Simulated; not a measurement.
BHBrClF2: several calculations on one system

## 1. Relaxation

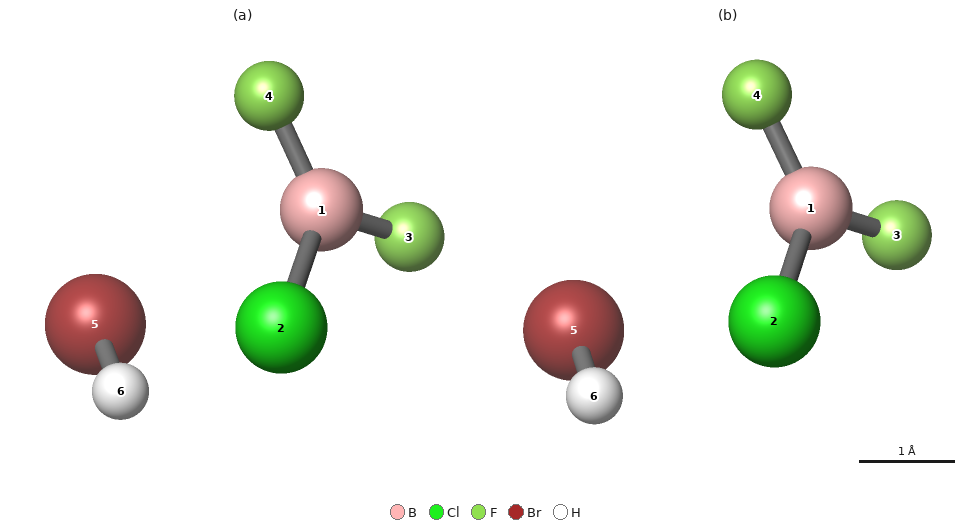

The structure of BHBrClF₂ before (left) and after (right) a relaxation, at one scale.

A ball-and-stick model, seen from a free direction.

The run was meant to prepare an end point of a later path (reaction) calculation, from a guessed geometry; whether the relaxed structure still is that end point isn't judged here.

All numbers below come from RKS revPBE-D4/def2-SVP. (no spin polarisation; force threshold 0.03 eV/Å; at most 50 steps)

Q: Summarise the run.

A: The atom that moves furthest after the best rigid fit is H6 (0.16 Å). Largest moves by element: H 0.16 Å, Cl 0.11 Å, Br 0.10 Å, B 0.07 Å, F 0.04 Å. Near-neighbour distances that change, for instance: Br5–H6 1.505 → 1.437 Å, B1–Cl2 1.830 → 1.771 Å, B1–F3 1.320 → 1.325 Å. After 8 accepted moves (9 points after the start) the energy has fallen by 0.087 eV. The largest force component goes from 1 to 0.02 eV/Å. The line search rejected the trial step at point 2 of the run, counted from 0. The run took 18 s on 2 threads of Arm Neoverse V1, with other jobs on the host, peak memory 0.15 GiB.

Limits of the set-up: the start holds two separate molecules, 2.6 Å apart at their closest, whose relative position is a soft coordinate.

## 2. Relaxation

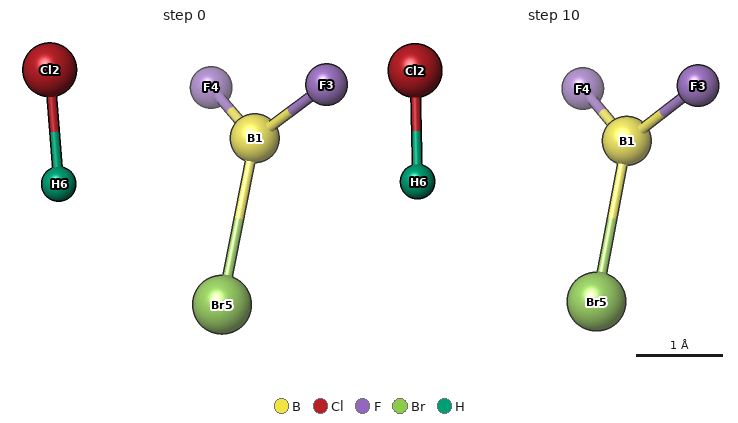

The structure of BHBrClF₂ before (left) and after (right) a relaxation, at one scale.

A ball-and-stick model, seen from a free direction.

The run was meant to prepare an end point of a later path (reaction) calculation, from a guessed geometry; whether the relaxed structure still is that end point isn't judged here.

These are results of RKS revPBE-D4/def2-SVP, not measurements.

Input
```yaml
crystal:
  periodic: [false, false, false]
  atoms:
    - { symbol: B, position_ang: [0.020816, -0.498223, -0.391868] }
    - { symbol: Cl, position_ang: [-0.003733, 0.269093, 2.568164] }
    - { symbol: F, position_ang: [1.158645, 0.14599, -0.590895] }
    - { symbol: F, position_ang: [-1.147581, 0.08237, -0.598859] }
    - { symbol: Br, position_ang: [0.072341, -2.448576, 0.078567] }
    - { symbol: H, position_ang: [0.054411, -1.064255, 2.453191] }
basis:
  gaussian: { orbitals: def2-SVP }
hamiltonian:
  xc: revpbe
  dispersion: d4
relax:
  f_tol: 0.03
  max_steps: 50
```

Run as
```bash
dft run input.yaml --threads 2 --pin off --max-ram 3072MiB --backend cpu --events-out ev --progress --plain --runs-dir out
```

> Summarise the run.

After 7 accepted moves (10 points after the start) the energy has fallen by 5.74 kJ/mol. The largest force component goes from 1 to 0.015 eV/Å. The line search rejected the trial steps at points 1, 2, 8 of the run, counted from 0. The atom that moves furthest after the best rigid fit is H6 (0.14 Å). Largest moves by element: H 0.14 Å, Br 0.09 Å, Cl 0.06 Å, B 0.05 Å, F 0.04 Å. Near-neighbour distances that change, for instance: B1–Br5 2.007 → 1.934 Å, Cl2–H6 1.340 → 1.299 Å. Cost: 19 s on 2 threads of Arm Neoverse V1 (shared host), peak memory 0.15 GiB.

Limits of the set-up: the start holds two separate molecules, 2.7 Å apart at their closest, whose relative position is a soft coordinate.

## 3. Path

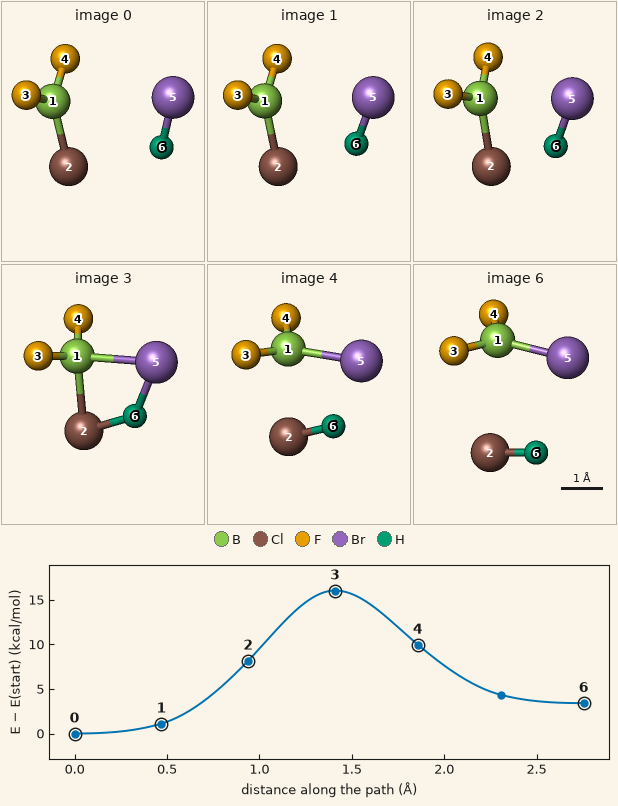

A search for the minimum-energy path of BHBrClF$_{2}$, made up at the start of BClF₂ and HBr by the nudged elastic band. Images are numbered from 0 (start) to 6 (end). The picture is a ball-and-stick view, seen from a free direction.

All numbers below come from RKS revPBE-D4/def2-SVP.

Input
```yaml
crystal:
  periodic: [false, false, false]
  atoms:
    - { symbol: B, position_ang: [-0.012144, 0.33862, 0.055905] }
    - { symbol: Cl, position_ang: [-0.035357, 0.745915, 1.778902] }
    - { symbol: F, position_ang: [1.142677, 0.244229, -0.587596] }
    - { symbol: F, position_ang: [-1.15026, 0.188729, -0.606239] }
    - { symbol: Br, position_ang: [0.085711, -2.966286, 0.879784] }
    - { symbol: H, position_ang: [0.124271, -2.064808, 1.997544] }
basis:
  gaussian: { orbitals: def2-SVP }
hamiltonian:
  xc: revpbe
  dispersion: d4
neb:
  order_check: false
  images: 5
  f_tol: 0.05
  max_iterations: 60
  final_atoms:
    - { symbol: B, position_ang: [0.01642586, -0.53199216, -0.43570938] }
    - { symbol: Cl, position_ang: [0.01158283, 0.26728979, 2.62017345] }
    - { symbol: F, position_ang: [1.14520447, 0.13122486, -0.64052841] }
    - { symbol: F, position_ang: [-1.15061674, 0.06456561, -0.63002346] }
    - { symbol: Br, position_ang: [0.07306744, -2.41384553, 0.00811207] }
    - { symbol: H, position_ang: [0.05923415, -1.03084358, 2.59627572] }
  initial_path:
    images:
      - { positions_ang: [[-0.012144, 0.33862, 0.055905], [-0.035357, 0.745915, 1.778902], [1.142677, 0.244229, -0.587596], [-1.15026, 0.188729, -0.606239], [0.085711, -2.966286, 0.879784], [0.124271, -2.064808, 1.997544]] }
      - { positions_ang: [[-0.00823069, 0.22833258, 0.0398932], [-0.02386348, 0.49002124, 1.92515877], [1.14273017, 0.16868743, -0.60900179], [-1.14796083, 0.13100115, -0.62160254], [0.09022151, -2.71762837, 0.82521889], [0.10200131, -1.81401504, 1.95863346]] }
      - { positions_ang: [[-0.00431737, 0.11804517, 0.02388139], [-0.01236997, 0.23412749, 2.07141555], [1.14278335, 0.09314586, -0.63040759], [-1.14566166, 0.07327331, -0.63696607], [0.09473203, -2.46897074, 0.77065379], [0.07973163, -1.56322208, 1.91972293]] }
      - { positions_ang: [[-0.00040406, 0.00775775, 0.00786959], [-0.00087645, -0.02176627, 2.21767232], [1.14283652, 0.01760429, -0.65181338], [-1.14336249, 0.01554546, -0.65232961], [0.09924254, -2.22031312, 0.71608868], [0.05746194, -1.31242912, 1.88081239]] }
      - { positions_ang: [[0.00520591, -0.17215889, -0.13999006], [0.00327664, 0.07458575, 2.35183937], [1.14362584, 0.05547781, -0.64805172], [-1.14578058, 0.03188551, -0.64489423], [0.09051751, -2.28482392, 0.48009648], [0.05805267, -1.21856727, 2.11930017]] }
      - { positions_ang: [[0.01081589, -0.35207553, -0.28784972], [0.00742973, 0.17093777, 2.48600641], [1.14441515, 0.09335134, -0.64429007], [-1.14819866, 0.04822556, -0.63745884], [0.08179247, -2.34933472, 0.24410427], [0.05864341, -1.12470542, 2.35778794]] }
      - { positions_ang: [[0.01642586, -0.53199216, -0.43570938], [0.01158283, 0.26728979, 2.62017345], [1.14520447, 0.13122486, -0.64052841], [-1.15061674, 0.06456561, -0.63002346], [0.07306744, -2.41384553, 0.00811207], [0.05923415, -1.03084358, 2.59627572]] }
```

Command:
```bash
dft run input.yaml --threads 2 --pin off --max-ram 3072MiB --backend cpu --events-out ev --progress --plain --runs-dir out
```

Q: Describe the mechanism and the energy profile.

A: Breaking: B1–Cl2 (1.77 → 2.04 at the top → 3.16 Å), Br5–H6 (1.44 → 1.72 at the top → 2.93 Å). Forming: B1–Br5 (3.41 → 2.20 at the top → 1.93 Å), Cl2–H6 (2.82 → 1.57 at the top → 1.30 Å). The highest point, image 3, lies 16.0 kcal/mol above the start and 12.6 kcal/mol above the end; the end is at +3.4 kcal/mol relative to the start. The band is converged. At the top, the vibrational analysis gives one imaginary mode (533i cm⁻¹), as a transition state must have.

Limits of the set-up: the start holds two separate molecules, 2.8 Å apart at their closest, whose relative position is a soft coordinate.
